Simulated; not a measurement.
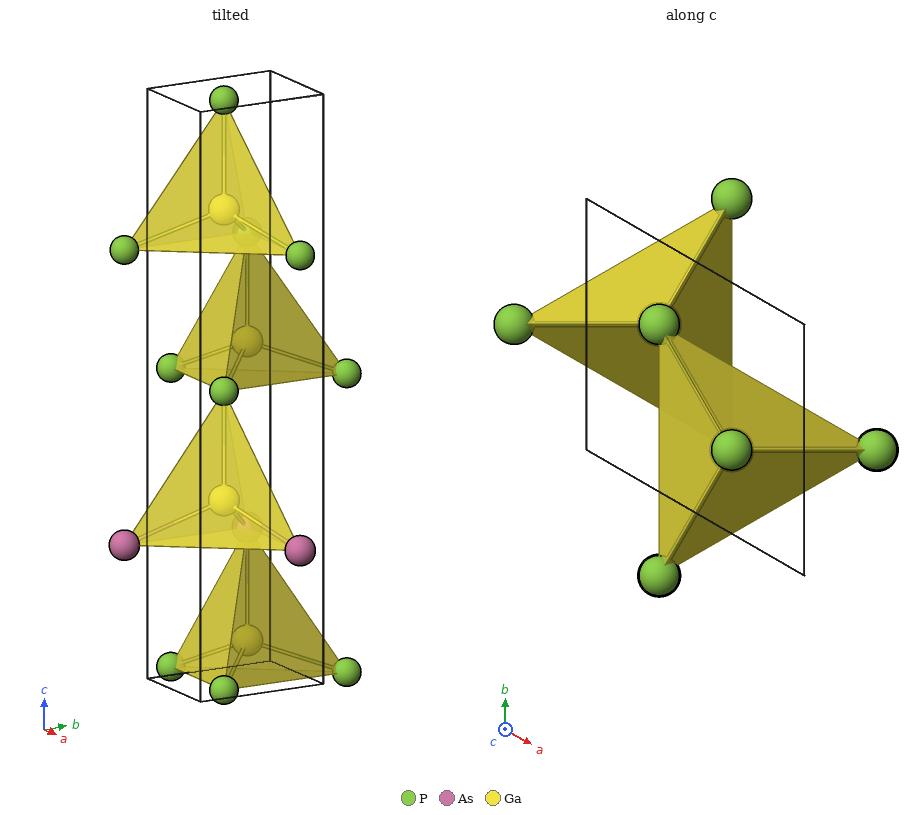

Polyhedral drawing of the structure, looking slightly off an axis and along the c axis. One conventional unit cell is outlined, and atoms on its boundary appear in each equivalent place. Some atoms of the next cells are drawn as well.

Ga4AsP3, space group P3m1 (No. 156), a = 3.879 Å, b = 3.879 Å, c = 12.801 Å, α = 90.00°, β = 90.00°, γ = 120.00°. The structure comes from a structure type filled with these elements by a generator (whether the compound takes this form wasn't checked). Earlier steps of the study, as a rule a relaxation of our own, may have changed the cell and positions, so they can lie some per cent off the listed ones. A calculation with the program used it as input.

This one geometry was computed with an electronic-structure code (DFT, plane waves, PAW) at five levels of theory: r2SCAN, PBE0, PBE, PBE with spin-orbit coupling and HSE06. It was relaxed beforehand with r2SCAN.

Which level gives the highest pressure at this volume, and what does that say about its equilibrium volume?

Answer. Highest: PBE (2.5 GPa) and PBE with spin-orbit coupling (2.5 GPa), which points to the largest equilibrium volume. Lowest, with the smallest volume: r2SCAN (0.0 GPa) and PBE0 (0.4 GPa). Levels within 0.5 GPa of each other can't be told apart.

How does the band gap change with the level of theory?

Answer. PBE with spin-orbit coupling: a gap of 0.95 eV, direct; PBE: a gap of 1.03 eV, direct; r2SCAN: a gap of 1.40 eV, direct; HSE06: a gap of 1.80 eV, direct; PBE0: a gap of 2.45 eV, direct.

Collect the results in a table.

Answer.
| level | cutoff (eV) | k-mesh of the run's cell | gap (eV) | pressure (GPa) |
| --- | --- | --- | --- | --- |
| r2SCAN | 500 | 12×12×2 | 1.40 | 0.0 |
| PBE0 | 420 | 6×6×2 | 2.45 | 0.4 |
| PBE | 420 | 12×12×2 | 1.03 | 2.5 |
| PBE with spin-orbit coupling | 420 | 12×12×2 | 0.95 | 2.5 |
| HSE06 | 420 | 6×6×2 | 1.80 | 0.7 |

Gaps are taken on the k-mesh, the band path or extra points of each run.

Timing: 5 timed runs behind this (inputs of 8 atoms) took 24 s to 4.6 min of wall time each (median 99 s), on 4 threads of AMD EPYC 7R43 (Zen 3). Among them: r2SCAN single point, 24 s; PBE band structure, 26 s; HSE06 single point, 4.6 min; PBE0 single point, 4.6 min. Launch command: `dft run input.yaml --threads 4 --pin off --max-ram 6451MiB --backend cpu --events-out ev --progress --plain --runs-dir out`. Each time covers all that its run computed. The hosts were shared with other jobs. The program was a development build.
